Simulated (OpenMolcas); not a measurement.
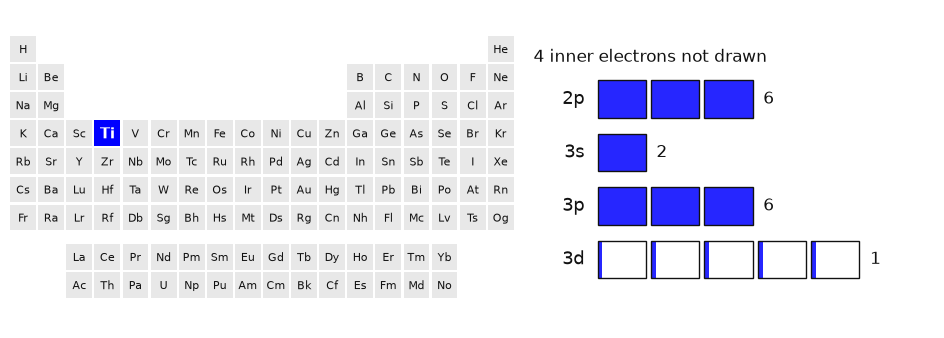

Figure 1. Left, the place of titanium in the periodic table; right, the outer shells of the leading configuration of the lowest level: a box for each of the 2l + 1 orbitals, shaded by the share of the shell that is filled, with the electron count at the right.

**Multiconfigurational calculation, with input and output: Ti³⁺ complex**

System: Ti³⁺ with 6 ligands (OH; octahedron, 1.96 Å), neutralised by 6 outer point charges of +0.5 e, whose field is part of the energies.
Method: state-averaged CASSCF, active space 1 electron in the shell 3d, basis ANO-RCC-VDZP on the metal and ANO-RCC-VDZP on the ligands, DKH2 scalar Hamiltonian, spin-orbit coupling by RASSI with atomic mean-field integrals (OpenMolcas).

### The input
```
&GATEWAY
Coord
13

Ti 0.0 0.0 0.0
O 1.960000 0.000000 0.000000
H 2.369940 0.879119 0.000000
O 0.000000 1.960000 0.000000
H 0.000000 2.369940 0.879119
O -1.960000 0.000000 0.000000
H -2.369940 -0.879119 0.000000
O 0.000000 -1.960000 0.000000
H 0.000000 -2.369940 -0.879119
O 0.000000 0.000000 1.960000
H 0.879119 0.000000 2.369940
O 0.000000 0.000000 -1.960000
H -0.879119 0.000000 -2.369940
Basis=Ti.ANO-RCC-VDZP,H.ANO-RCC-VDZP,O.ANO-RCC-VDZP
Group=XYZ
NoMove
AngMom=0.0 0.0 0.0
AMFI
RICD
XField
3 Angstrom 0
5.360000 0.000000 0.000000 0.500000
0.000000 5.360000 0.000000 0.500000
0.000000 0.000000 5.360000 0.500000
&SEWARD
&RASSCF
FileOrb=start.orb
Symmetry=1
Spin=2
nActEl=1 0 0
Inactive=18 21
Ras2=5 0
CIRoot=5 5 1
SDav=5
CIMx=300
Iter=150 100
PrWF=0.3
OrbListing=Nothing
MaxOrb=0
LevShft=1.0
>>> COPY $Project.JobIph JOB001
&RASSI
NrOfJobIphs=1 5
1 2 3 4 5
IphNames
JOB001
EJob
SpinOrbit
DIPRint=1.0
SOCoupling=1000.0
Subsets=2
Property=9
'ANGMOM' 1 'ANGMOM' 2 'ANGMOM' 3 'MLTPL  1' 1 'MLTPL  1' 2 'MLTPL  1' 3
'AMFI' 1 'AMFI' 2 'AMFI' 3
SOProperty=3
'ANGMOM' 1 'ANGMOM' 2 'ANGMOM' 3
```

The file start.orb holds starting orbitals from an earlier step. A driver script formed the levels outside the program, from RASSI's spin-orbit matrix and the active-space energies, averaged over the components of each term or state.

Launched with:
```bash
OMP_NUM_THREADS=1 MOLCAS_MEM=2457 MOLCAS_PROJECT=a pymolcas a.inp > a.log  # once for each step of the input, in one work folder
```

### Log (extracts)
```
--- SEWARD ---
Basis set label: TI.ANO-RCC...5S4P2D1F.

      Electronic valence basis set:
      ------------------
      Associated Effective Charge  22.000000 au
      Associated Actual Charge     22.000000 au
      Nuclear Model: Point charge

      Shell  nPrim  nBasis  Cartesian Spherical Contaminant
         s      21       5        X
         p      15       4        X
         d      10       2                 X
         f       6       1                 X
                  Relativistic Douglas-Kroll-Hess integrals:
                    - DKH order of Hamiltonian: 2
                    - DKH order of Properties : 0
                  Atomic mean-field integrals
--- RASSCF ---
Wave function specifications:
      -----------------------------

      Number of closed shell electrons          78
      Number of electrons in active shells       1
      Max number of holes in RAS1 space          0
      Max nr of electrons in RAS3 space          0
      Number of inactive orbitals               39
      Number of active orbitals                  5
      Number of secondary orbitals             104
      Spin quantum number                      0.5
      State symmetry                             1
Orbital specifications:
      -----------------------

      Symmetry species                           1   2
                                                ag  au
      Frozen orbitals                            0   0
      Inactive orbitals                         18  21
      Active orbitals                            5   0
      RAS1 orbitals                              0   0
      RAS2 orbitals                              5   0
      RAS3 orbitals                              0   0
      Secondary orbitals                        49  55
      Deleted orbitals                           0   0
      Number of basis functions                 72  76
      Number of CSFs                             5
      Number of root(s) required                 5
      Iter CI   SX   CI       RASSCF       Energy    max ROT     max BLB   max BLB  Level Ln srch  Step   QN
          iter iter root      energy       change     param      element    value   shift minimum  type update
 Nr of preliminary CI iterations:   1
      Total energies have been shifted. Add                -1000.00 au
        1   1   12    0  -306.25483779    0.00E+00  -9.34E-02    6  34 2 -1.52E-01*  0.80   0.00    SX    NO
        2   1   11    0  -306.46555564   -2.11E-01* -2.83E-02   17  21 1 -8.66E-02*  0.93   0.00    SX    NO
        3   1   11    0  -306.50992901   -4.44E-02* -1.67E-02   17  21 1 -5.23E-02*  0.96   0.00    SX    NO
        4   1   11    0  -306.52513447   -1.52E-02*  1.09E-02   17  21 1 -3.22E-02*  0.97   0.00    SX    NO
        5   1   11    0  -306.53094704   -5.81E-03*  1.46E-02   17  21 1 -2.01E-02*  0.97   2.50    LS   YES
        6   1   11    0  -306.53459015   -3.64E-03*  9.79E-03   17  33 1  5.25E-03*  0.98   1.26    QN   YES
        7   1   10    0  -306.53503216   -4.42E-04*  9.82E-03   17  33 1  3.73E-03*  0.98   1.54    QN   YES
        8   1   10    0  -306.53520974   -1.78E-04*  7.54E-03   10  30 1 -1.90E-03*  0.97   1.53    QN   YES
        9   1   10    0  -306.53527557   -6.58E-05* -4.11E-03   13  24 1 -1.43E-03*  0.97   1.45    QN   YES
       10   1    9    0  -306.53529672   -2.11E-05* -1.85E-03   13  24 1 -1.03E-03*  0.97   1.48    QN   YES
       11   1    9    0  -306.53530411   -7.39E-06* -5.10E-04   13  24 1 -5.30E-04*  0.97   1.44    QN   YES
       12   1    8    0  -306.53530651   -2.39E-06*  2.29E-04   13  30 1 -4.05E-04*  0.97   1.45    QN   YES
       13   1    7    0  -306.53530729   -7.78E-07* -2.63E-04   13  30 1 -1.90E-04*  0.97   1.44    QN   YES
       14   1    7    0  -306.53530754   -2.51E-07* -2.20E-04   13  31 1 -1.05E-04*  0.97   1.44    QN   YES
       15   1    6    0  -306.53530762   -8.07E-08* -1.42E-04   13  31 1 -6.09E-05   0.97   1.43    QN   YES
       16   1    6    0  -306.53530764   -2.54E-08* -8.57E-05   16  31 1  2.53E-05   0.97   1.45    QN   YES
       17   1    6    0  -306.53530765   -8.71E-09  -5.14E-05   16  31 1  1.21E-05   0.97   1.47    QN   YES
      Convergence after 17 iterations
       18   1    6    0  -306.53530766   -3.19E-09  -5.14E-05   13  31 1  1.09E-05   0.97   1.47    QN   YES
      Natural orbitals and occupation numbers for root  1
      sym 1:  -0.000000   1.000000   0.000000   0.000000  -0.000000
      Natural orbitals and occupation numbers for root  2
      sym 1:   1.000000   0.000000  -0.000000   0.000000  -0.000000
      Natural orbitals and occupation numbers for root  3
      sym 1:  -0.000000   1.000000   0.000000  -0.000000   0.000000
::    RASSCF root number  1 Total energy:  -1306.57155549
::    RASSCF root number  2 Total energy:  -1306.57155549
::    RASSCF root number  3 Total energy:  -1306.57101380
::    RASSCF root number  4 Total energy:  -1306.48120676
::    RASSCF root number  5 Total energy:  -1306.48120676
--- RASSI ---
SPIN-FREE ENERGIES:
  (Shifted by EMIN (a.u.) =      -1306.5715554872)

 SF State       Relative EMIN(au)   Rel lowest level(eV)    D:o, cm**(-1)

     1             0.0000000000        0.0000000000              0.0000
     2             0.0000000000        0.0000000000              0.0000
     3             0.0005416897        0.0147401283            118.8872
     4             0.0903487313        2.4585142242          19829.2545
     5             0.0903487313        2.4585142242          19829.2545
     Dipole printing threshold changed to   1.00000000E+00
Eigenvalues of complex Hamiltonian:
   -----------------------------------
  (Shifted by EMIN (a.u.) =      -1306.5715554872)

 SO State       Relative EMIN(au)   Rel lowest level(eV)    D:o, cm**(-1)

     1            -0.0003422806        0.0000000000              0.0000
     2            -0.0003422806        0.0000000000              0.0000
     3             0.0000111548        0.0096174664             77.5701
     4             0.0000111548        0.0096174664             77.5701
     5             0.0008603556        0.0327253970            263.9481
     6             0.0008603556        0.0327253970            263.9481
     7             0.0903211128        2.4670766145          19898.3148
     8             0.0903211128        2.4670766145          19898.3148
     9             0.0903888098        2.4689187446          19913.1726
    10             0.0903888098        2.4689187446          19913.1726
Weights of the five most important spin-orbit-free states for each spin-orbit state.

 SO State  Total energy (au)           Spin-free states, spin, and weights
 -------------------------------------------------------------------------------------------------------
    1        -0.000342       2 0.5  0.5000    1 0.5  0.5000    5 0.5  0.0000    4 0.5  0.0000    3 0.5  0.0000
    2        -0.000342       2 0.5  0.5000    1 0.5  0.5000    5 0.5  0.0000    4 0.5  0.0000    3 0.5  0.0000
    3         0.000011       3 0.5  0.3804    1 0.5  0.3098    2 0.5  0.3098    4 0.5  0.0000    5 0.5  0.0000
    4         0.000011       3 0.5  0.3804    2 0.5  0.3098    1 0.5  0.3098    4 0.5  0.0000    5 0.5  0.0000
    5         0.000860       3 0.5  0.6195    1 0.5  0.1902    2 0.5  0.1902    4 0.5  0.0000    5 0.5  0.0000
    6         0.000860       3 0.5  0.6195    1 0.5  0.1902    2 0.5  0.1902    4 0.5  0.0000    5 0.5  0.0000
    7         0.090321       4 0.5  0.5000    5 0.5  0.5000    3 0.5  0.0000    2 0.5  0.0000    1 0.5  0.0000
    8         0.090321       4 0.5  0.5000    5 0.5  0.5000    3 0.5  0.0000    2 0.5  0.0000    1 0.5  0.0000
    9         0.090389       4 0.5  0.5000    5 0.5  0.5000    1 0.5  0.0000    2 0.5  0.0000    3 0.5  0.0000
   10         0.090389       5 0.5  0.5000    4 0.5  0.5000    1 0.5  0.0000    2 0.5  0.0000    3 0.5  0.0000
 -------------------------------------------------------------------------------------------------------
```

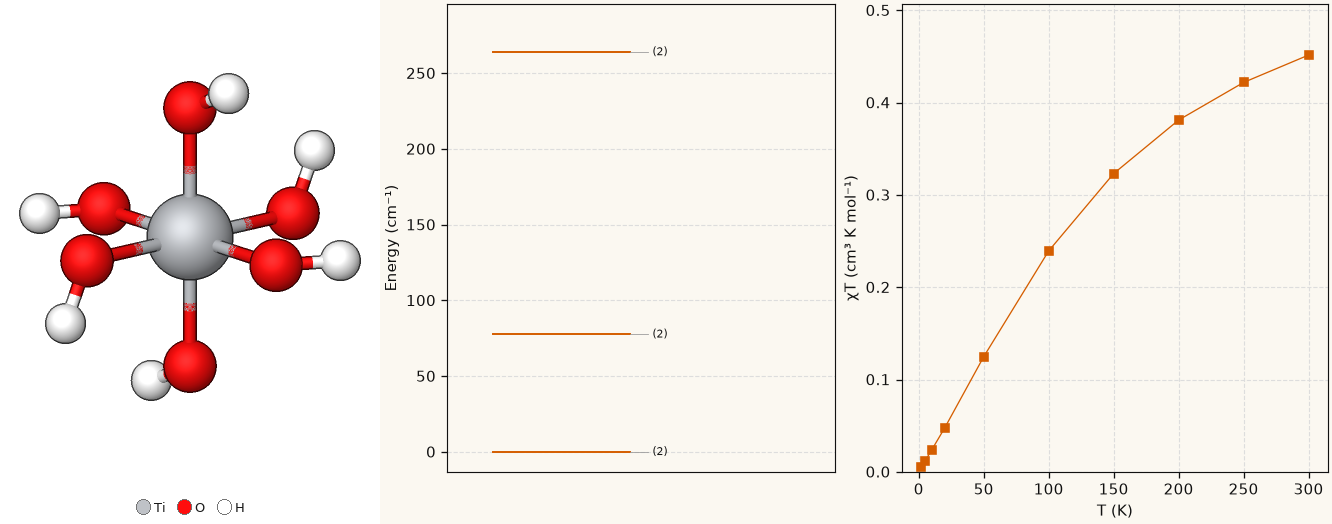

Figure 2. Ti³⁺ (3d) with 6 ligands, OH⁻, at 1.96 Å (arrangement: octahedron, Ci), neutralised by outer point charges of +0.5 e, and its levels and susceptibility. Labels give the representation in O, Td, D4 or D3 as the site allows (double group for half-integer spin) where it could be assigned and, in brackets, the degeneracy; spin-free states, where drawn, share the zero of the spin-orbit levels. Powder susceptibility by Van Vleck's formula. The ground level is a Kramers doublet, 100 % from states of spin multiplicity 2. Its principal g values are all close to zero. The next level lies at 78 cm⁻¹. χT is 0.00512 cm³ K mol⁻¹ at 2 K and 0.452 at 300 K, an effective moment of 1.90 μB. The active orbitals hold 82 to 94 % metal character (Löwdin), and the Mulliken charge of the metal is +2.16.

### Summary

```
                                 quantity                                                                 value
                                  outcome                                                             converged
      energy of the lowest spin-free term                                                   −1306.57156 hartree
    energy of the lowest spin-orbit level                                                   −1306.57190 hartree
largest spread among components of a term                                                              0.0 cm⁻¹
                                 hardware  1 thread of Arm Neoverse V1, 24 GiB of memory available, shared host
                                wall time                                                                  11 s
                              peak memory                                                              0.18 GiB
```

### Notes

To bear in mind: orbital doublet at a regular site, Jahn-Teller distortion not allowed for; distances are set from ionic radii, not optimised.
